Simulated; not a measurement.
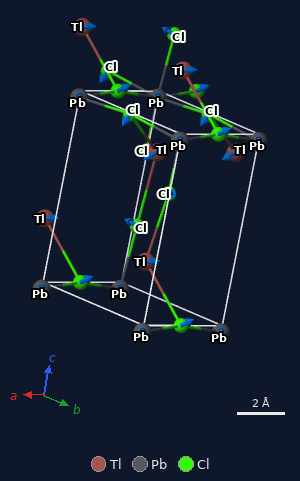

A relaxation of solid Tl2PbCl4 (built on the K2MgH4-139 type type). The starting structure is drawn; blue arrows show the displacements (the part carried along by the change of the cell is left out), at their true length.

A ball-and-stick model of the cell of the calculation, reduced to other axes, seen from a free direction. Lengths and directions refer to the drawn axes.

Case: shaken.

All numbers below come from an electronic-structure code, DFT, PBEsol, plane waves, PAW. (plane-wave cutoff 420 eV; k-point mesh 4 × 4 × 4; occupations fermi dirac; smearing width 0.05 eV; no spin polarisation; cell and atoms relaxed; force threshold 0.01 eV/Å; at most 120 steps)

**What happened in the run?**

After 14 accepted moves (17 points after the start) the energy has fallen by 113 meV per atom. The largest force component goes from 1.8 to 0.0011 eV/Å. The pressure goes from 0.66 to 0.00 GPa. The line search rejected the trial steps at points 5, 15 of the run, counted from 0. At 1 point the geometry stayed and the basis and grid were re-selected for the new cell (energy shift of less than 0.05 meV per atom at most each time). The largest moves relative to the cell, 0.74 Å, are those of Tl and Cl atoms. By element the largest moves are Tl 0.74 Å, Cl 0.74 Å, Pb 0.27 Å. The drawn cell changes as follows: a 5.631 → 5.553 Å (−1.4 %), b 5.655 → 5.552 Å (−1.8 %), c 8.653 → 8.702 Å (+0.6 %), α 108.0° → 106.6°, β 108.1° → 106.5°, γ 90.8° → 96.1°; the volume changes by −2.4 %. Among the contacts that change: Cl–Tl 4.069 → 3.165 Å, Cl–Tl 4.006 → 3.115 Å, Cl–Tl 3.957 → 3.165 Å, Cl–Tl 3.850 → 3.115 Å. Among the angles between lasting bonds that change: Cl–Pb–Cl 83.9° → 116.9°, Cl–Pb–Cl 90.5° → 118.7°, Cl–Pb–Cl 97.7° → 79.3°. The space group (tolerance 0.01 Å) goes from P1 (No. 1) to C2 (No. 5).

Run time: the PBEsol relaxation behind this (7 atoms in its input) took 99 s on 4 threads of Arm Neoverse V2, with a peak memory of 0.71 GiB. Command: `dft run input.yaml --threads 4 --pin off --max-ram 4608MiB --backend cpu --events-out ev --progress --plain --runs-dir out`. The host was shared, so the time is rough. The program was a development build.
